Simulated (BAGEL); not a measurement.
**singlet C3H6Cl+ at 6 levels**

Wanted: a comparison of 6 runs (HF/STO-3G, HF/def2-SVP, B3LYP/6-31G*, B3LYP/def2-SVP, PBE0/def2-SVP, RI-MP2/def2-SVP) of singlet C3H6Cl+. 

Program for the calculation: BAGEL 1.2.2.

1 further run of the same task is left out (set aside as unsound or not needed).

## (1) Starting point

The species is C3H6Cl+ (10 atoms), meant as a singlet with charge +1. SMILES of the parent species: `[CH2]CCCl`. The shape is that of a GFN2-xTB optimisation. This is one conformer, not always the lowest. That shape belongs to the parent species and isn't relaxed for this state.

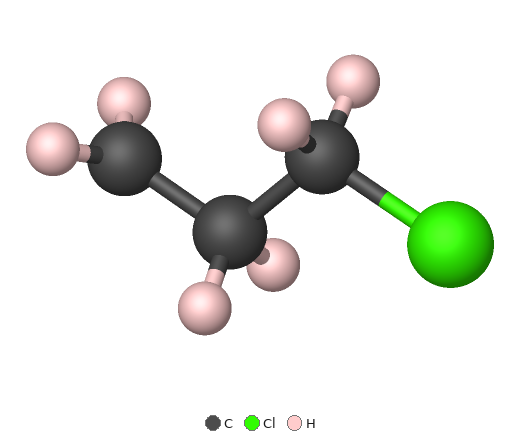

Viewed from a chosen angle; carbon dark grey, chlorine green, hydrogen pink.

## (2) The energy at HF/STO-3G (density fitting with qzvpp-jkfit) (run 1)

The input, input.json:

```json
{ "bagel" : [

{
  "title" : "molecule",
  "basis" : "sto-3g",
  "df_basis" : "qzvpp-jkfit",
  "angstrom" : "true",
  "geometry" : [
    { "atom" : "C", "xyz" : [      -1.309240,       0.628200,      -0.095870 ] },
    { "atom" : "C", "xyz" : [      -0.352980,      -0.489010,      -0.143220 ] },
    { "atom" : "C", "xyz" : [       1.068990,       0.015130,       0.172250 ] },
    { "atom" : "Cl", "xyz" : [       2.243700,      -1.327310,       0.121800 ] },
    { "atom" : "H", "xyz" : [      -1.461500,       1.249820,      -0.955980 ] },
    { "atom" : "H", "xyz" : [      -1.751170,       0.926030,       0.833530 ] },
    { "atom" : "H", "xyz" : [      -0.335680,      -0.943960,      -1.136270 ] },
    { "atom" : "H", "xyz" : [      -0.611050,      -1.253030,       0.593710 ] },
    { "atom" : "H", "xyz" : [       1.392940,       0.751020,      -0.562820 ] },
    { "atom" : "H", "xyz" : [       1.115990,       0.443110,       1.172870 ] }
  ]
},

{ "title" : "hf", "charge" : 1 },

{ "title" : "print", "file" : "orbitals.molden", "orbitals" : "true" }

]}
```

Launch:

```
$ BAGEL_NUM_THREADS=1 BAGEL input.json > input.out
```

The program printed:

```text
* using 1 threads per process

  ===============================================================
  ===============================================================

  *** Geometry ***

  { "atom" : "C", "xyz" : [     -2.474105,      1.187126,     -0.181168 ] },
  { "atom" : "C", "xyz" : [     -0.667036,     -0.924095,     -0.270647 ] },
  { "atom" : "C", "xyz" : [      2.020098,      0.028592,      0.325505 ] },
[... 6 lines of this table left out ...]
  { "atom" : "H", "xyz" : [      2.108915,      0.837357,      2.216403 ] },

  Number of auxiliary basis functions:      461

  Since a DF basis is specified, we compute 2- and 3-index integrals:
    o Being stored without compression. Storage requirement is 0.003 GB

  Number of basis functions:       30
  Number of electrons      :       41

    * METHOD: MOLECULE                             0.40

  *** RHF ***

  === Nuclear Repulsion ===
   150.7953018641

      * DIIS with orbital gradients will be used.

  === RHF iteration (sto-3g) ===
      0       -569.82879427          0.01920708           0.04
      1       -569.95872760          0.00518336           0.04
      2       -569.96721835          0.00123532           0.04
[... 9 lines of this table left out ...]
     12       -569.96820064          0.00000001           0.04
    * SCF iteration converged.

    * Permanent dipole moment:
           (    3.593274,    -2.149224,     0.190683) a.u.

    * METHOD: HF                                   0.65

    * METHOD: PRINT                                0.00

  ===============================================================
```

Wall time 1.5 s (1 thread of Intel Xeon at 2.50GHz (Skylake/Cascade Lake), shared host).

## (3) The energy at HF/def2-SVP (density fitting with qzvpp-jkfit) (run 2)

Changes to input.json since step 2:

```diff
@@ -4,3 +4,3 @@
   "title" : "molecule",
-  "basis" : "sto-3g",
+  "basis" : "svp",
   "df_basis" : "qzvpp-jkfit",
```

Launch:

```
$ BAGEL_NUM_THREADS=1 BAGEL input.json > input.out
```

The program printed:

```text
* using 1 threads per process

  ===============================================================
  ===============================================================

  *** Geometry ***

  { "atom" : "C", "xyz" : [     -2.474105,      1.187126,     -0.181168 ] },
  { "atom" : "C", "xyz" : [     -0.667036,     -0.924095,     -0.270647 ] },
  { "atom" : "C", "xyz" : [      2.020098,      0.028592,      0.325505 ] },
[... 6 lines of this table left out ...]
  { "atom" : "H", "xyz" : [      2.108915,      0.837357,      2.216403 ] },

  Number of auxiliary basis functions:      461

  Since a DF basis is specified, we compute 2- and 3-index integrals:
    o Being stored without compression. Storage requirement is 0.030 GB

  Number of basis functions:       90
  Number of electrons      :       41

    * METHOD: MOLECULE                             0.56

  *** RHF ***

  === Nuclear Repulsion ===
   150.7953018641

      * DIIS with orbital gradients will be used.

  === RHF iteration (svp) ===
      0       -575.92847816          0.01040910           0.14
      1       -576.00579887          0.00321878           0.13
      2       -576.01290231          0.00127419           0.12
[... 11 lines of this table left out ...]
     14       -576.01426314          0.00000000           0.15
    * SCF iteration converged.

    * Permanent dipole moment:
           (    3.403042,    -2.045839,     0.178438) a.u.

    * METHOD: HF                                   2.49

    * METHOD: PRINT                                0.04

  ===============================================================
```

Run time: 3.9 s. Hardware: 1 thread of Intel Xeon at 2.50GHz (Skylake/Cascade Lake), shared host.

Runs 3 to 5 aren't shown in full; the table further down has their settings and results.

## (4) A single-point energy at RI-MP2/def2-SVP (density fitting with qzvpp-jkfit) (run 6)

The input, input.json:

```json
{ "bagel" : [

{
  "title" : "molecule",
  "basis" : "svp",
  "df_basis" : "qzvpp-jkfit",
  "angstrom" : true,
  "geometry" : [
    { "atom" : "C", "xyz" : [   -1.309240,    0.628200,   -0.095870 ] },
    { "atom" : "C", "xyz" : [   -0.352980,   -0.489010,   -0.143220 ] },
    { "atom" : "C", "xyz" : [    1.068990,    0.015130,    0.172250 ] },
    { "atom" : "Cl", "xyz" : [    2.243700,   -1.327310,    0.121800 ] },
    { "atom" : "H", "xyz" : [   -1.461500,    1.249820,   -0.955980 ] },
    { "atom" : "H", "xyz" : [   -1.751170,    0.926030,    0.833530 ] },
    { "atom" : "H", "xyz" : [   -0.335680,   -0.943960,   -1.136270 ] },
    { "atom" : "H", "xyz" : [   -0.611050,   -1.253030,    0.593710 ] },
    { "atom" : "H", "xyz" : [    1.392940,    0.751020,   -0.562820 ] },
    { "atom" : "H", "xyz" : [    1.115990,    0.443110,    1.172870 ] }
  ]
},
{ "title" : "hf", "charge" : 1 },
{ "title" : "mp2", "charge" : 1, "ncore" : 8 }

]}
```

Launch:

```
$ BAGEL_NUM_THREADS=1 BAGEL input.json > input.out
```

The program printed:

```text
* using 1 threads per process

  ===============================================================
  ===============================================================

  *** Geometry ***

  { "atom" : "C", "xyz" : [     -2.474105,      1.187126,     -0.181168 ] },
  { "atom" : "C", "xyz" : [     -0.667036,     -0.924095,     -0.270647 ] },
  { "atom" : "C", "xyz" : [      2.020098,      0.028592,      0.325505 ] },
[... 6 lines of this table left out ...]
  { "atom" : "H", "xyz" : [      2.108915,      0.837357,      2.216403 ] },

[... 23 lines left out ...]
    * SCF iteration converged.
[... 1 line left out ...]
    * Permanent dipole moment:
[... 2 lines left out ...]
    * METHOD: HF                                   2.14

  *** RHF ***

  === Nuclear Repulsion ===
   150.7953018641

      * DIIS with orbital gradients will be used.

  === RHF iteration (svp) ===
      0       -576.01426314          0.00000000           0.12
    * SCF iteration converged.

    * Permanent dipole moment:
           (    3.403042,    -2.045839,     0.178438) a.u.

  === DF-MP2 calculation ===

    * freezing 8 orbitals
    * 3-index integral transformation done
    * assembly done

      MP2 correlation energy:   -0.5230788245      0.10

      MP2 total energy:       -576.5373419668

    * METHOD: MP2                                  0.39

  ===============================================================
```

Wall time 3.6 s (1 thread of Intel Xeon at 2.50GHz (Skylake/Cascade Lake), shared host).

## (5) All runs side by side

| run | level | frozen core orbitals | energy (Eh) | HOMO energy (eV) | LUMO energy (eV) | HOMO–LUMO gap (eV) | wall time |
| --- | --- | --- | --- | --- | --- | --- | --- |
| 1 | HF/STO-3G (density fitting with qzvpp-jkfit) | – | -569.968201 | -15.11 | -5.43 | 9.68 | 1.5 s |
| 2 | HF/def2-SVP (density fitting with qzvpp-jkfit) | – | -576.014263 | -16.22 | -6.62 | 9.60 | 3.9 s |
| 3 | B3LYP/6-31G* (density fitting with qzvpp-jkfit, spherical functions) | – | -577.746836 | -13.01 | -10.92 | 2.09 | 26 s |
| 4 | B3LYP/def2-SVP (density fitting with qzvpp-jkfit) | – | -577.532014 | -12.98 | -10.99 | 1.99 | 32 s |
| 5 | PBE0/def2-SVP (density fitting with qzvpp-jkfit) | – | -577.216110 | -13.25 | -10.85 | 2.40 | 29 s |
| 6 | RI-MP2/def2-SVP (density fitting with qzvpp-jkfit) | 8 | -576.537342 | – | – | – | 3.6 s |

## (6) Results

```
                                          quantity          value
                               run 6: total energy  -576.53734 Eh
run 6: correlation energy (8 core orbitals frozen)     -523.1 mEh
```

**Reading.** Over runs 1, 2, 3, 4, 5 the HOMO–LUMO gap runs from 1.99 eV (B3LYP/def2-SVP) to 9.68 eV (HF/STO-3G). The two ends differ in method and basis. Totals of different functionals can't be ranked against each other. In run 1 the basis is minimal, so the values are rough. All runs together took 96 s, the longest 32 s.
